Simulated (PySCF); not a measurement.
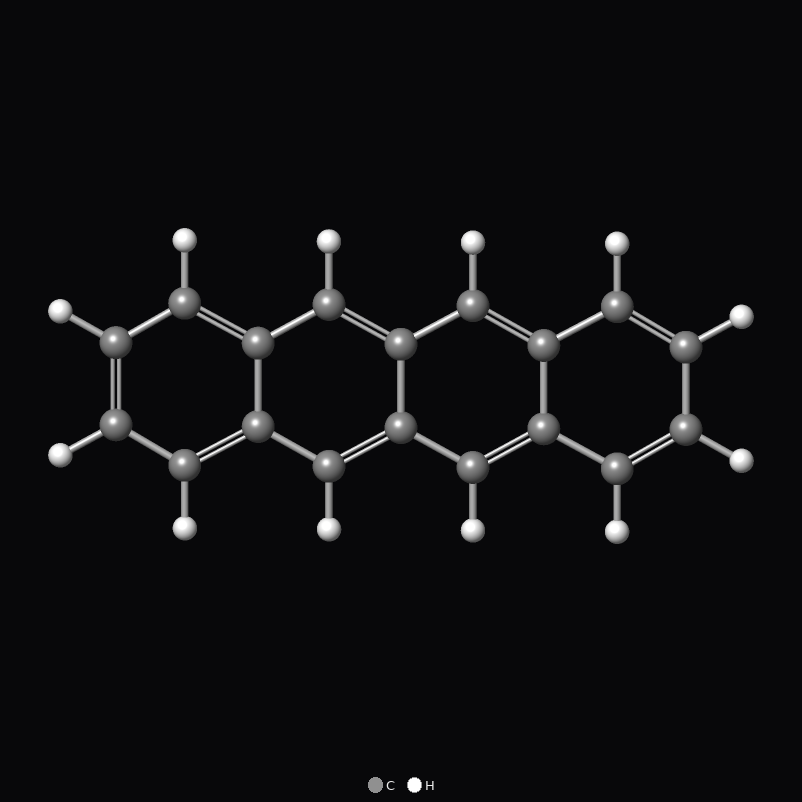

Computed geometry: PBE0-D3(BJ)/def2-SVP optimisation. No frequency run is at hand to confirm it as a minimum. Program: PySCF 2.14.0.

Compare HOMO energy (eV), HOMO–LUMO gap (eV) at these levels: PBE0/def2-TZVP; PBE0/pcSseg-1 in chloroform (IEF-PCM); PBE0/pcSseg-2; WP04/pcSseg-2.

| level | HOMO energy (eV) | HOMO–LUMO gap (eV) |
| --- | --- | --- |
| PBE0/def2-TZVP | −5.33 | 3.01 |
| PBE0/pcSseg-1 in chloroform (IEF-PCM) | −5.42 | 3.03 |
| PBE0/pcSseg-2 | −5.37 | 3.01 |
| WP04/pcSseg-2 | −6.54 | 2.33 |

Run times: 4 timed runs behind this (inputs of 30 atoms) needed 27 s to 2.3 min of wall time each, on 2 threads of Arm Neoverse V1. The hosts were shared with other jobs, which can slow a run.
